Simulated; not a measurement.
# Moving the knobs of a GW run on TeWS (2H monolayer (Janus))

Aim: change settings of a G0W0 run on TeWS (2H monolayer (Janus)) and see what moves.

Calculated with an electronic-structure code; G0W0 on PBEsol, plane waves, PAW; PAW set soft_1.

## 1. The starting structure

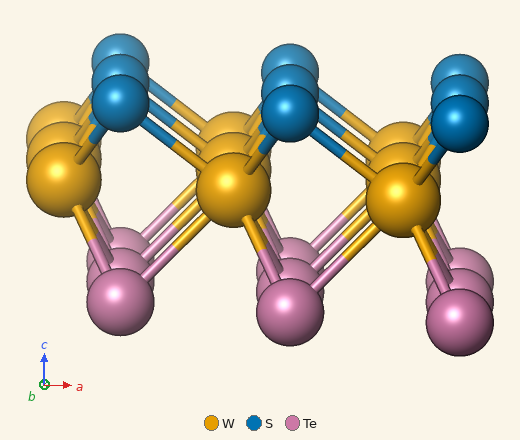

The cell as given, nearly edge on (tungsten orange, sulfur blue, tellurium pink). 3×3×1 cells are drawn.

The cell holds 3 atoms: 1 W, 1 S and 1 Te. Its edges and angles: a = 3.317 Å, b = 3.317 Å, c = 30.000 Å, α = 90.0°, β = 90.0°, γ = 120.0°. Vacuum lies along c.

The structure was relaxed with PBEsol. The runs that relaxed it are not among those shown. Spin-orbit coupling is left out unless a step names it. The Coulomb interaction is cut off across the vacuum.

## 2. The base run: 6×6×1 mesh, 257 empty bands, screening to 54 eV, PAW set soft_1 files

G0W0 replaces the xc potential by the self-energy, built once from these orbitals. Only a window of levels is corrected, while the sums run over the empty bands that the input names. This step takes PAW set soft_1 files.

Input file input.yaml:

```yaml
crystal:
  lattice:
    - [3.3167093228, 0.0, 0.0]
    - [-1.6583546614, 2.8723545305, 0.0]
    - [0.0, 0.0, 30.0]
  atoms:
    - { symbol: W, position: [0.3333333333, 0.6666666667, 0.5071411286] }
    - { symbol: S, position: [0.6666666667, 0.3333333333, 0.5563709437] }
    - { symbol: Te, position: [0.6666666667, 0.3333333333, 0.4436290563] }
  periodic: [true, true, false]
kpoints:
  mp_grid: { grid: [6, 6, 1] }
hamiltonian:
  xc: pbesol
  pseudopotentials: { kind: paw, paw: { folder: soft_1 }, xc_functional: pbe }
scf:
  occupations: { method: fixed }
gw:
  n_empty_bands: 257
  ecut_chi: 54.0
  qp_bands: [v2, c2]
  qp_kpoints: band_edges
  screening: { model: contour_deformation }
```

Started as:

```console
dft run input.yaml --threads 4 --pin off --max-ram 17510MiB --backend cpu --events-out ev --progress --plain --runs-dir out
```

Numbers of over 12 decimals in the logs are rounded to 6 here.

What it wrote:

```text
Engine: dft, aarch64-unknown-linux-gnu
Pseudopotentials: kind: paw
Pseudopotential: W, paw, valence charge 14, recommended cutoff 420 eV (normal), soft_1/W.paw
Pseudopotential: S, paw, valence charge 6, recommended cutoff 420 eV (normal), soft_1/S.paw
Pseudopotential: Te, paw, valence charge 16, recommended cutoff 420 eV (normal), soft_1/Te.paw
Functional definition: PBEsol
  exchange = pbesol_x
  correlation = pbesol_c
Crystal: 3 atoms, lattice volume = 285.803 Å³
Basis set: ecut = 420 eV, 5657 PW (Γ)
Bands: 22, of which v1, the nominal top of the filled ones, is band 18 counted from 1 (17 counted from 0)
Symmetry: 6 space group operations
Space group: P3m1 (ITA 156), of the structure as read, at distance tolerance 6.6e-5 Å
k-points: 7 of 36 (time reversal used)
Non-local potential: W, projectors of the file, l = 0: 3, l = 1: 2, l = 2: 2, l = 3: 1
Non-local potential: S, projectors of the file, l = 0: 2, l = 1: 2, l = 2: 1
Non-local potential: Te, projectors of the file, l = 0: 2, l = 1: 2, l = 2: 2, l = 3: 1
PAW form: soft (Blöchl's): semilocal exchange-correlation on the pseudo side does not see the compensation charge
PAW frozen core: W, regenerated for the run's functional, and the local potential with it (the file was generated under x = pbe(κ = 0.804, μ = 0.219515), c = pbe(β = 0.066725))
PAW frozen core: S, regenerated for the run's functional, and the local potential with it (the file was generated under x = pbe(κ = 0.804, μ = 0.219515), c = pbe(β = 0.066725))
PAW frozen core: Te, regenerated for the run's functional, and the local potential with it (the file was generated under x = pbe(κ = 0.804, μ = 0.219515), c = pbe(β = 0.066725))
PAW one-centre angular grid: W, 590 points (default); XC on 64 Gauss nodes
PAW one-centre angular grid: S, 110 points (default); XC on 64 Gauss nodes
PAW one-centre angular grid: Te, 590 points (default); XC on 64 Gauss nodes
Initial density: superposition of atomic densities (neutral atoms: chi_scale 0, normalization atom)
Initial wavefunctions: pseudopotential atomic-orbital guess
Functional: x = pbesol(κ = 0.804, μ = 0.123457), c = pbesol(β = 0.046)
SCF iter   1: F=—  HF=-18045.848784 eV  |F-HF|=—  |Δ(HF+E_count)|=         —  Δρ=1.70e-2  dr2=3.58e0  ethr=3.10e-3  ⟨swp⟩=7.3  Hψ=932  notcnv=0  defer=13
preconditioner: auto → Resta (q_TF=auto, 1.932 Å⁻¹)  ε∞=2.3  [insulator: Δε(μ)=1.354 eV  Ē_g=8.219 eV  n_scr=18 (ndim 8)  ℏωp=9.3 eV  f_vac=0.748  ε∞_Penn≈2.3  vacuum switching on, ρ_ref=4.9e-3 e/Å³]
SCF iter   2: F=—  HF=-18046.028285 eV  |F-HF|=—  |Δ(HF+E_count)|=   1.80e-1  Δρ=1.60e-2  dr2=8.49e0  ethr=3.10e-3  ⟨swp⟩=7.0  Hψ=532  notcnv=0  defer=11  recentre
[...]
SCF 1 converged in 11 iterations: F = -18045.302888 eV  dr2 = 2.73e-8
[...]
NSCF: frozen V_eff on 7 k-points
G₀W₀ screening: q 1/7
[... further progress lines ...]
SCF converged after 11 iterations
Free energy (F): -18045.302888 eV
Harris-Foulkes:  -18045.302888 eV  (|F-HF|=2.52e-8)
Internal energy: -18045.302888 eV  (E = F + TS)
E sigma→0 (E₀):  -18045.302888 eV
Fermi energy:    -5.085993 eV
--- Per-component energies (eV) ---
  E_band       = -1020.292682
  E_kinetic    = 702.417178
  E_local      = -75206.994446  (includes V_loc(G=0)·N_el)
  E_nonlocal   = 81.377729
  E_hartree    = 37195.632278
  E_xc         = -476.040647
  E_vxc        = -416.459152  (∫ρ·V_xc dr)
  E_paw        = -13638.078081  (= ΣΔE_a)
  E_vpaw       = -571.892514  (= ΣTr[D̂ρ^β])
  E_aug_tail   = 0.000231  (compensation charges beyond the density's cutoff)
  E_ewald      = 33295.724253
  E_core_change = 0.658618  (= ΣΔE_core)
  E_smearing   = -0.000000  (= −TS)
  E_closure    = 0.000000  (closes the sum)
  Σ components = -18045.302888   (vs F -18045.302888, Δ=0.00e0)
--- Band table (eV; the first three rows and the last of 7) ---
  k-point 0: bands = [... 14 lower, -7.8828, -5.9748, -5.9748, -5.0860, -2.2810 (-2.2810°), -2.2810 (-2.2810°), -1.3575, -1.2201]
  k-point 1: bands = [... 14 lower, -7.8289, -6.6763, -6.2382, -5.3630, -2.9864, -2.3420, -2.2919, -1.3419]
  k-point 2: bands = [... 14 lower, -8.1105, -7.2798, -6.1787, -5.9946, -3.4577, -2.8330, -1.6650, -0.8760]
  k-point 6: bands = [... 14 lower, -8.7683, -8.6075, -7.2903, -5.3802, -3.6986, -2.6184, -1.6320, -0.3554]
  ° read free of the cell's end (the report's vacuum.weakly_bound_levels)
--- G₀W₀: contour deformation, 7 samples at zero and on the imaginary axis and 2 off it, 36 q-points, 257 empty bands' worth ---
  eigenvalues of the whole cell's RPA ε∞ on this k-mesh (on a slab, of 1 + 4πα/V) = 1.1831, 4.5108, 4.5108; static W/v taken at q = 0 is 0.431894
  gw.qp_kpoints: band_edges: 7 of 7 stored k-points solved, in 1 pass; an edge of the gap read off the rows below is read off those points alone
    ik  band        ε_KS         Σx   Σc(E_QP)       V_xc       Z   E_QP_lin       E_QP  E_QP is
     0    17     -5.9748   -19.7649     1.1454   -18.7653  0.7286    -5.8296    -5.8291  root
     0    18     -5.0860   -17.6605     0.9439   -16.7118  0.7280    -5.0909    -5.0909  root
     0    19     -2.2810   -13.7313    -3.7368   -18.2395  0.7205    -1.4858    -1.5095  root
     0    20     -2.2810   -13.7313    -3.7368   -18.2395  0.7205    -1.4858    -1.5095  root
     1    17     -6.2382   -19.3603     1.2749   -18.1933  0.7259    -6.1307    -6.1304  root
     1    18     -5.3630   -18.3306     1.2011   -17.1480  0.7242    -5.3445    -5.3445  root
     1    19     -2.9864   -12.5077    -3.4131   -16.6222  0.7403    -2.2665    -2.2850  root
     1    20     -2.3420   -13.2235    -3.8786   -17.8573  0.7284    -1.5648    -1.5869  root
[...]
6    17     -7.2903   -18.8660     2.4027   -16.3259  0.7110    -7.4276    -7.4277  root
     6    18     -5.3802   -17.8173     0.5667   -17.3424  0.7312    -5.2886    -5.2883  root
     6    19     -3.6986   -15.2264    -3.4983   -19.5152  0.7261    -2.8877    -2.9081  root
     6    20     -2.6184   -13.0126    -3.7301   -17.4595  0.7310    -1.8811    -1.9015  root
```

Wall time 70 s (4 threads of Arm Neoverse V2, shared host); peak memory 2.1 GiB.

In the SCF lines HF is the Harris–Foulkes energy and dr2 the Hartree energy of the density residual, in eV; the loop may stop once dr2 is under the threshold and the program's other checks hold. Hψ counts applications of the Hamiltonian.

Numbers from this step:

| Item | Value |
| --- | --- |
| bands summed | 275 |
| plane waves in the screening matrix | 209 |
| q-points in the mesh | 36 |
| G0W0 gap on the mesh | 2.069 eV |
| k of the valence top | 0, 0, 0 |
| k of the conduction bottom | 0.1667, 0.1667, 0 |
| starting gap on the mesh | 1.368 eV |
| Z at the valence top | 0.7280 |
| Z at the conduction bottom | 0.7404 |
| least direct G0W0 gap on the computed points | 2.380 eV |

The gap on the mesh goes from 1.37 eV to 2.07 eV, a correction of +0.70 eV. Between the two edge states, bare exchange in place of the xc potential would open the gap by 4.87 eV, and correlation takes back 4.16 eV.

## 3. Variant: frequency model

input.yaml: that of step 2 with these lines changed.

```diff
@@ -22,2 +22,2 @@
   qp_kpoints: band_edges
-  screening: { model: contour_deformation }
+  screening: { model: godby_needs }
```

What it wrote:

```text
[...]
Crystal: 3 atoms, lattice volume = 285.803 Å³
Basis set: ecut = 420 eV, 5657 PW (Γ)
Bands: 22, of which v1, the nominal top of the filled ones, is band 18 counted from 1 (17 counted from 0)
Symmetry: 6 space group operations
[...]
k-points: 7 of 36 (time reversal used)
[...]
SCF iter   1: F=—  HF=-18045.848784 eV  |F-HF|=—  |Δ(HF+E_count)|=         —  Δρ=1.70e-2  dr2=3.58e0  ethr=3.10e-3  ⟨swp⟩=7.3  Hψ=932  notcnv=0  defer=13
[...]
SCF iter  11: F=-18045.302888 eV  HF=-18045.302888 eV  |F-HF|=2.52e-8  |Δ(HF+E_count)|=   1.03e-8  Δρ=1.21e-6  dr2=2.73e-8  ethr=2.78e-10  ⟨swp⟩=2.7  Hψ=319  notcnv=0
SCF 1 converged in 11 iterations: F = -18045.302888 eV  dr2 = 2.73e-8
[...]
NSCF: frozen V_eff on 7 k-points
G₀W₀ screening: q 1/7
[... further progress lines ...]
SCF converged after 11 iterations
Free energy (F): -18045.302888 eV
[...]
Internal energy: -18045.302888 eV  (E = F + TS)
E sigma→0 (E₀):  -18045.302888 eV
Fermi energy:    -5.085993 eV
[...]
--- Band table (eV; the first three rows and the last of 7) ---
  k-point 0: bands = [... 14 lower, -7.8828, -5.9748, -5.9748, -5.0860, -2.2810 (-2.2810°), -2.2810 (-2.2810°), -1.3575, -1.2201]
  k-point 1: bands = [... 14 lower, -7.8289, -6.6763, -6.2382, -5.3630, -2.9864, -2.3420, -2.2919, -1.3419]
  k-point 2: bands = [... 14 lower, -8.1105, -7.2798, -6.1787, -5.9946, -3.4577, -2.8330, -1.6650, -0.8760]
  k-point 6: bands = [... 14 lower, -8.7683, -8.6075, -7.2903, -5.3802, -3.6986, -2.6184, -1.6320, -0.3554]
  ° read free of the cell's end (the report's vacuum.weakly_bound_levels)
--- G₀W₀: ω_p = 33.0061 eV, 36 q-points, 257 empty bands' worth ---
[...]
GN-PPA: 1212028/2383675 pairs with Re ω̃² < 0 across q-mesh
[...]
0    17     -5.9748   -19.7649     1.1035   -18.7653  0.7861    -5.8711    -5.8710  root
     0    18     -5.0860   -17.6605     0.8936   -16.7118  0.7860    -5.1411    -5.1411  root
     0    19     -2.2810   -13.7313    -3.6587   -18.2395  0.7826    -1.4260    -1.4313  root
     0    20     -2.2810   -13.7313    -3.6587   -18.2395  0.7826    -1.4260    -1.4313  root
     1    17     -6.2382   -19.3603     1.2183   -18.1933  0.7869    -6.1869    -6.1869  root
     1    18     -5.3630   -18.3306     1.1527   -17.1480  0.7824    -5.3929    -5.3929  root
     1    19     -2.9864   -12.5077    -3.3553   -16.6222  0.7971    -2.2232    -2.2273  root
     1    20     -2.3420   -13.2235    -3.8150   -17.8573  0.7909    -1.5182    -1.5232  root
[...]
6    17     -7.2903   -18.8660     2.3253   -16.3259  0.7784    -7.5054    -7.5050  root
     6    18     -5.3802   -17.8173     0.4995   -17.3424  0.7873    -5.3556    -5.3556  root
     6    19     -3.6986   -15.2264    -3.4337   -19.5152  0.7865    -2.8387    -2.8435  root
     6    20     -2.6184   -13.0126    -3.6828   -17.4595  0.7912    -1.8499    -1.8543  root
```

Elapsed: 74 s, on 4 threads; peak memory 2.1 GiB; 4.7 min of CPU time.

The G0W0 gap on the mesh is 2.150 eV.

Against the base:

| setting | base | variant |
| --- | --- | --- |
| frequency model | contour deformation | plasmon pole |

| quantity | variant | base |
| --- | --- | --- |
| starting gap on the mesh | 1.368 | 1.368 |
| G0W0 gap on the mesh | 2.150 | 2.069 |
| least direct G0W0 gap on the computed points | 2.512 | 2.380 |
| Z at the valence top | 0.786 | 0.728 |
| Z at the conduction bottom | 0.794 | 0.740 |

## 4. Outcome

- base: 2.07 eV, 70 s
- frequency model: 2.15 eV, 74 s

Frequency model: the gap moves by +0.08 eV. All runs here use a coarse mesh and modest cutoffs; they test settings and are not final values. The mesh in the plane is coarse for a sheet; gap and any exciton binding can still move on denser ones. The many-body steps are scalar-relativistic: spin-orbit coupling is not in them.

[Paths, hosts, dates, memory and timing lines, banners, echoed tables and standing remarks are left out of the program output.]

[Logs are printed without paths, hosts, clocks, repeated set-up lines and the standing remarks that a program may print on its own settings, such as how far it seeks lower states.]

[Runs of the session that timed out or met a known fault of the program may be left out.]

[Cells called generated may have been cut or substituted from an entry of the Crystallography Open Database or the Materials Project.]

[Hosts, paths, dates, database ids (printed as entryN), source tags and the programs' standing remarks are cut or masked in the printed files.]
